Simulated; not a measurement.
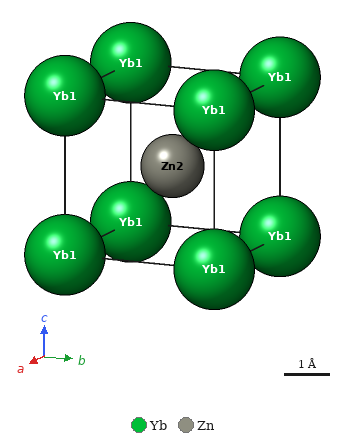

Figure 1. The input geometry (spheres-only view of the cell of the calculation, seen slightly off an axis; atoms are numbered from 1 in the order of the input).

**Single-point calculation, with input and output: YbZn**

YbZn (Pm-3m, 2 atoms in the cell), computed with DFT PBEsol, scalar-relativistic, plane waves, PAW, no spin polarisation.

Figures and captions count atoms from 1; the log counts them from 0 in places.

### Input file
```yaml
crystal:
  lattice:
    - [3.6410558765, 0.0, 0.0]
    - [0.0, 3.6410558765, 0.0]
    - [0.0, 0.0, 3.6410558765]
  atoms:
    - { symbol: Yb, position: [0.0, 0.0, 0.0] }
    - { symbol: Zn, position: [0.5, 0.5, 0.5] }
basis:
  ecutwfc: 420
  ecutrho_ratio: 4
kpoints:
  mp_grid: { grid: [10, 10, 10] }
hamiltonian:
  xc: pbesol
scf:
  occupations: { method: gaussian, width: 0.05 }
output:
  forces: true
  stress: true
  eigenvalues: true
```

Machine: 8 threads of Intel Xeon (Granite Rapids), 32 GiB of memory available, shared host.

Launch command:
```bash
dft run input.yaml --threads 8 --pin off --max-ram 15360MiB --backend cpu --events-out ev --progress --plain --runs-dir out
```

### The program's output
```
Engine: dft, x86_64-unknown-linux-gnu
Pseudopotentials: kind: paw
Pseudopotential: Yb, paw, valence charge 24, recommended cutoff 420 eV (normal), Yb.paw
Pseudopotential: Zn, paw, valence charge 12, recommended cutoff 420 eV (normal), Zn.paw
Functional definition: PBEsol
  exchange = pbesol_x
  correlation = pbesol_c
Crystal: 2 atoms, lattice volume = 48.271 Å³
Basis set: ecut = 420 eV, 949 PW (Γ), exchange–correlation on 50×50×50 points (8 copies of the dense FFT grid, shifted against one another)
Bands: 22, of which v1, the nominal top of the filled ones, is band 18 counted from 1 (17 counted from 0)
Symmetry: 48 space group operations
Space group: Pm-3m (ITA 221), of the structure as read, at distance tolerance 3.6e-5 Å
k-points: 56 of 1000
Non-local potential: Yb, projectors of the file, l = 0: 3, l = 1: 2, l = 2: 2, l = 3: 3
Non-local potential: Zn, projectors of the file, l = 0: 2, l = 1: 2, l = 2: 3, l = 3: 1
PAW form: soft (Blöchl's): semilocal exchange-correlation on the pseudo side does not see the compensation charge
PAW frozen core: Yb, regenerated for the run's functional, and the local potential with it (the file was generated under x = pbe(κ = 0.804, μ = 0.2195149727645171), c = pbe(β = 0.06672455060314922))
PAW frozen core: Zn, regenerated for the run's functional, and the local potential with it (the file was generated under x = pbe(κ = 0.804, μ = 0.2195149727645171), c = pbe(β = 0.06672455060314922))
PAW one-centre angular grid: Yb, 590 points (default); XC on 64 Gauss nodes
PAW one-centre angular grid: Zn, 590 points (default); XC on 64 Gauss nodes
Initial density: superposition of atomic densities (neutral atoms: chi_scale 0, normalization atom), corrected by the library's trained network
Initial wavefunctions: pseudopotential atomic-orbital guess
Functional: x = pbesol(κ = 0.804, μ = 0.12345679012345678), c = pbesol(β = 0.046)
SCF iter   1: F=—  HF=-16957.990071 eV  |F-HF|=—  |Δ(HF+E_count)|=         —  Δρ=1.52e-2  dr2=1.10e-1  ethr=1.77e-3  ⟨swp⟩=5.9  Hψ=5750  notcnv=0
preconditioner: auto → Kerker (q_TF=auto, 2.598 Å⁻¹)  [metal: Δε(μ)=0.043 eV  Ē_g=9.341 eV  σ=0.050 eV  W_gap=0.44  n_scr=18 (ndim 8)  ℏωp=31.2 eV  f_vac=0.000  D(μ)=1.60/eV (n_scr^D=18)]
SCF iter   2: F=—  HF=-16957.979013 eV  |F-HF|=—  |Δ(HF+E_count)|=   1.11e-2  Δρ=4.86e-3  dr2=1.39e-2  ethr=3.05e-4  ⟨swp⟩=2.3  Hψ=2609  notcnv=0  defer=9
SCF iter   3: F=—  HF=-16957.976728 eV  |F-HF|=—  |Δ(HF+E_count)|=   2.28e-3  Δρ=1.85e-3  dr2=3.07e-3  ethr=3.85e-5  ⟨swp⟩=1.4  Hψ=1412  notcnv=0  defer=9
SCF iter   4: F=—  HF=-16957.976047 eV  |F-HF|=—  |Δ(HF+E_count)|=   6.81e-4  Δρ=5.35e-4  dr2=1.73e-4  ethr=8.54e-6  ⟨swp⟩=2.0  Hψ=1816  notcnv=0  defer=9
SCF iter   5: F=—  HF=-16957.976160 eV  |F-HF|=—  |Δ(HF+E_count)|=   1.13e-4  Δρ=3.29e-4  dr2=6.67e-5  ethr=4.81e-7  ⟨swp⟩=2.0  Hψ=2216  notcnv=0  defer=9
SCF iter   6: F=—  HF=-16957.976149 eV  |F-HF|=—  |Δ(HF+E_count)|=   1.12e-5  Δρ=8.99e-5  dr2=4.22e-6  ethr=1.85e-7  ⟨swp⟩=3.0  Hψ=2380  notcnv=0  defer=9
SCF iter   7: F=—  HF=-16957.976140 eV  |F-HF|=—  |Δ(HF+E_count)|=   9.59e-6  Δρ=4.11e-5  dr2=9.72e-7  ethr=1.17e-8  ⟨swp⟩=2.5  Hψ=2262  notcnv=0  defer=9
SCF iter   8: F=-16957.976139 eV  HF=-16957.976139 eV  |F-HF|=7.13e-9  |Δ(HF+E_count)|=   3.04e-7  Δρ=7.74e-6  dr2=2.05e-8  ethr=2.78e-10  ⟨swp⟩=6.4  Hψ=7582  notcnv=0
SCF 1 converged in 8 iterations: F = -16957.976139 eV  dr2 = 2.05e-8
  greatest PAW one-centre occupation: 0.997 electrons in one spin orbital (limit 2), on the Yb atom at site 0 (counted from 0), in its partial waves of l = 0
```

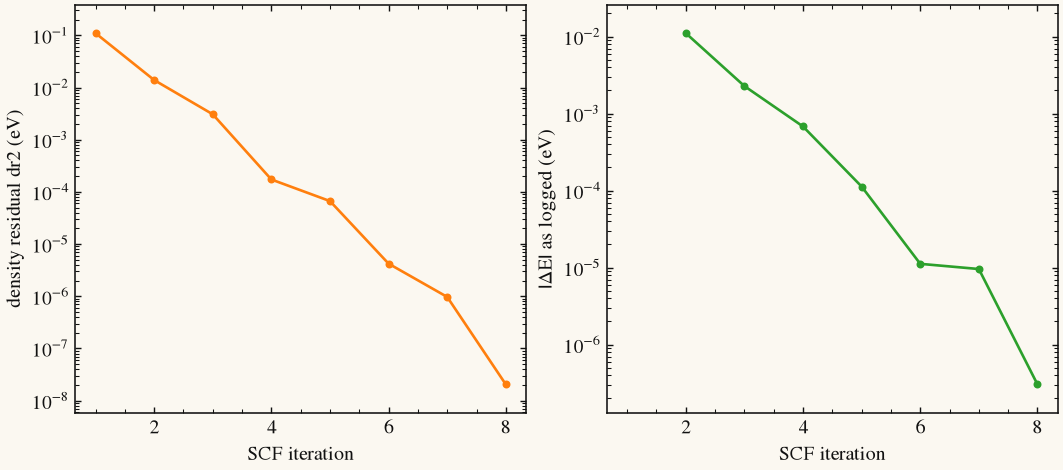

Figure 2. Convergence of the self-consistent field: density residual dr2 and size of the energy change against the SCF iteration. The residual falls at every step.

```
SCF converged after 8 iterations
Free energy (F): -16957.976139 eV
Harris-Foulkes:  -16957.976139 eV  (|F-HF|=7.13e-9)
Internal energy: -16957.973903 eV  (E = F + TS)
E sigma→0 (E₀):  -16957.975021 eV
Entropy (-TS):   -0.002237 eV (-1.118 meV/atom)
Fermi energy:    11.029449 eV
--- Per-component energies (eV) ---
  E_band       = 65.787679
  E_kinetic    = 486.732932
  E_local      = -7615.619660  (includes V_loc(G=0)·N_el)
  E_nonlocal   = 1161.542386
  E_hartree    = 3280.218455
  E_xc         = -298.505036
  E_vxc        = -256.120806  (∫ρ·V_xc dr)
  E_paw        = -9021.339170  (= ΣΔE_a)
  E_vpaw       = -271.197179  (= ΣTr[D̂ρ^β])
  E_aug_tail   = -0.000328  (compensation charges beyond the density's cutoff)
  E_ewald      = -4952.930030
  E_core_change = 1.926549  (= ΣΔE_core)
  E_smearing   = -0.002237  (= −TS)
  E_closure    = 0.000000  (closes the sum)
  Σ components = -16957.976139   (vs F -16957.976139, Δ=0.00e0)
--- Forces (eV/Å), atoms counted from 1 ---
  atom   1  Yb    -0.00000000    -0.00000000     0.00000000
  atom   2  Zn     0.00000000    -0.00000000     0.00000000
  max |Σ_I F_I| component: 2.91e-29 eV/Å
--- Stress (GPa, compression-positive) ---
       -4.435808      -0.000000       0.000000
       -0.000000      -4.435808       0.000000
        0.000000       0.000000      -4.435808
  P = ⅓ Tr σ = -4.4358 GPa (-44.358 kbar)
--- Band table (eV; the first three rows and the last of 56) ---
  k-point 0: bands = ["-40.4190", "-12.6656", "-12.6656", "-12.6656", "3.9712", "3.9819", "3.9819", "4.1436", "4.1436", "4.1436", "10.6601", "10.6601", "10.6601", "10.6608", "10.6608", "10.6608", "10.6987", "12.0885", "12.0885", "15.7236", "15.7236", "15.7236"]
  k-point 1: bands = ["-40.4183", "-12.6884", "-12.6637", "-12.6637", "3.9860", "3.9953", "4.1160", "4.1403", "4.1403", "4.1448", "10.6477", "10.6558", "10.6620", "10.6620", "10.6665", "10.6665", "10.6980", "11.9178", "12.1384", "15.2332", "15.2332", "15.3081"]
  k-point 2: bands = ["-40.4165", "-12.7474", "-12.6587", "-12.6587", "3.9966", "4.0302", "4.1317", "4.1317", "4.1479", "4.5403", "10.5865", "10.6456", "10.6666", "10.6666", "10.6832", "10.6832", "10.6963", "11.2117", "12.2756", "14.5180", "14.5180", "15.2049"]
  k-point 55: bands = ["-40.3977", "-12.8366", "-12.8366", "-12.8366", "4.0499", "4.0499", "4.0499", "4.2559", "4.2559", "9.8374", "9.8573", "9.8573", "9.8573", "10.6690", "10.6690", "10.6690", "10.7148", "10.7148", "10.7148", "11.3234", "16.0614", "16.0614"]
```

### Summary

```csv
quantity,value
outcome,converged
space group (tolerance 0.01 Å),Pm-3m (221)
electrons treated,36
free energy,−16957.9761 eV
Fermi energy,11.029 eV
gap on the k-point mesh,none (metallic)
pressure,−4.44 GPa
largest force (length of the vector),under 0.001 eV/Å
wall time,0.71 s (CPU time 3.1 s)
peak memory,0.48 GiB
```
